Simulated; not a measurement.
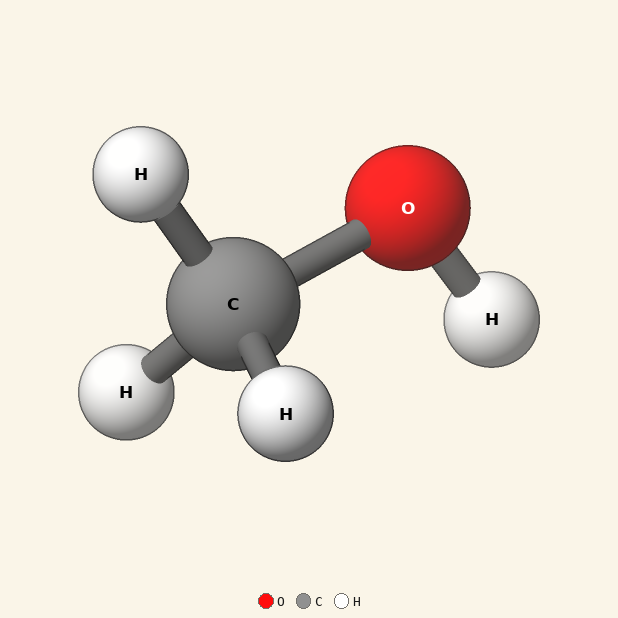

Computed geometry: PBE0-D4/def2-TZVP optimisation. Level of theory: RKS PBE0-D4/def2-TZVP.

Estimate the harmonic zero-point energy.

Answer. 135.0 kJ/mol.

What is the dipole moment?

Answer. 1.67 D.

Timing: the PBE0-D4/def2-TZVP vibrational analysis behind this (6 atoms in its input) took 7.5 s on 4 threads (processor not recorded). The program was a development build.
